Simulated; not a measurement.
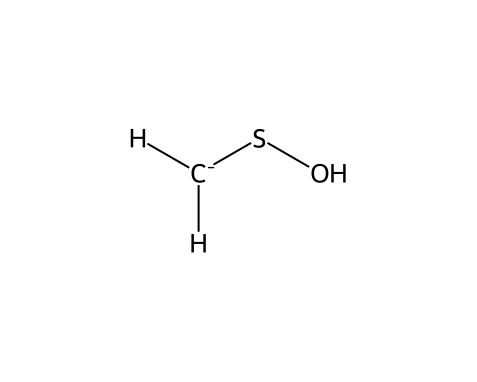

Source: calculation with the program.

2D structure. State: charge −1, singlet.

Q: Transcribe the drawing into SMILES.

A: [CH2-]SO

Q: What is the molecular formula?

A: CH3OS, charge -1.

Q: An optimisation with PBE0-D4/def2-TZVPD gave a structure of which point group?

A: C1.

The PBE0-D4/def2-TZVPD relaxation behind this (6 atoms in its input) needed 21 s of wall time on 2 threads of Arm Neoverse V2. The host was shared, and the program was a development build.
